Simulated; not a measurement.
## SnO (model cell, started as CsCl type), mode at q = (0, -0.5, -0.5) of 282.8i cm⁻¹, pattern of space group no. 10: energy from the parent against largest atomic shift, fitted and tested on a withheld row

System: SnO (model cell, started as CsCl type), mode at q = (0, -0.5, -0.5) of 282.8i cm⁻¹, pattern of space group no. 10, 2 Sn and 2 O in the cell. Cell as run: a = 3.081, b = 4.357, c = 4.357 Å, angles 90.0, 90.0, 90.0°, 4 atoms. From the study “What SnO (model cell, started as CsCl type) distorts into”.

Method: DFT PBEsol, scalar-relativistic, plane waves, PAW. Settings shared by all rows: cutoff 420 eV, Methfessel-Paxton occupations, smearing width 0.15 eV. Each path keeps the symmetry of its pattern, so a lower phase may lie along a pattern not tried. Spin-orbit coupling is left out, which can matter for the heavy elements here. The starting cell was built on a prototype and not taken from a measurement, so the phase need not exist.

Results; the value marked ? is withheld:

```
largest atomic shift (Å)  energy from the parent (meV/atom)
                       0                               0.00
                    0.04                              -1.97
                    0.08                              -7.37
                    0.14                             -19.54
                    0.22                                  ?
                    0.32                             -43.73
                    0.45                               4.20
```

**Question.** Fit the rows given and predict the energy from the parent at largest atomic shift = 0.22 Å.

**Law.** Measured from the parent, where it is zero, the energy is expanded in even powers of the amplitude, as for a mode whose two signs are alike. In symbols, E = c2 u² + c4 u⁴ + c6 u⁶, with energy from the parent in meV/atom.

**Fit.** Least squares on 5 rows gives c2 = -1166.46, c4 = 8611.22 and c6 = -13572.9.

```csv
largest atomic shift (Å),computed,fit,computed − fit
0.04,-1.97,-1.844,-0.126
0.08,-7.37,-7.116,-0.254
0.14,-19.54,-19.657,0.117
0.32,-43.73,-43.724,-0.006
0.45,4.20,4.200,0.000
```

The quadratic term is negative, so the parent is unstable along this mode; the fit's minimum lies at u = 0.291 Å, 45.3 meV/atom down.

**Prediction.** At largest atomic shift = 0.22 Å the law predicts -37.823 meV/atom. The computed value is -36.48 meV/atom, 1.343 above the prediction (3.6 % of it). The row lies between fitted rows, so this is an interpolation. The miss is 9.8 times the rms residual of the fit, 0.137.

So the prediction fails: the law follows the fitted rows but not this one.

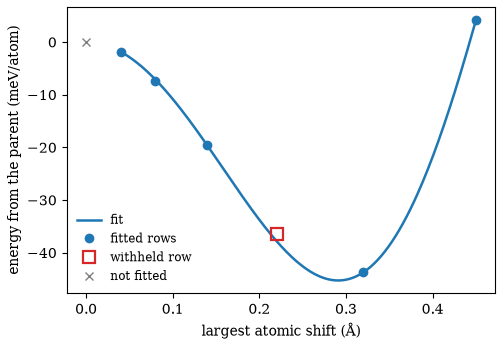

The rows, the fitted law and the withheld row.

Wall times in the study that this comes from, which may hold more runs than are used here (PBEsol, SnO, cutoff 420 eV), all on 4 threads of Arm Neoverse V2, shared host:

| run | atoms | k-mesh | q-mesh | runs | wall time |
| --- | --- | --- | --- | --- | --- |
| SCF | 2 | 6×6×6 | – | 1 | 0.32 s |
| cell relaxation | 2 | 6×6×6 | – | 1 | 1.7 s |
| cell relaxation | 2 | 10×10×10 | – | 1 | 1.9 s |
| cell relaxation | 2 | 12×12×12 | – | 2 | 1.4 to 2.1 s each |
| DFPT phonons | 2 | 12×12×12 | – | 1 | 5.1 s |
| DFPT phonons | 2 | 12×12×12 | 4×4×4 | 1 | 2.5 min |
| SCF | 4 | 12×8×8 | – | 24 | 1.6 to 16 s each |
| cell relaxation | 4 | 12×8×8 | – | 2 | 50 to 81 s each |
| cell relaxation | 4 | 8×12×8 | – | 1 | 19 s |
| DFPT phonons | 4 | 8×12×8 | – | 1 | 44 s |
| cell relaxation | 4 | 8×8×12 | – | 1 | 5.9 s |
| DFPT phonons | 4 | 8×8×12 | – | 1 | 56 s |

[Logs are printed without paths, hosts, clocks, repeated set-up lines and the standing remarks that a program may print on its own settings, such as how far it seeks lower states.]

[Hosts, paths, dates, database ids (printed as entryN), source tags and the programs' standing remarks are cut or masked in the printed files.]
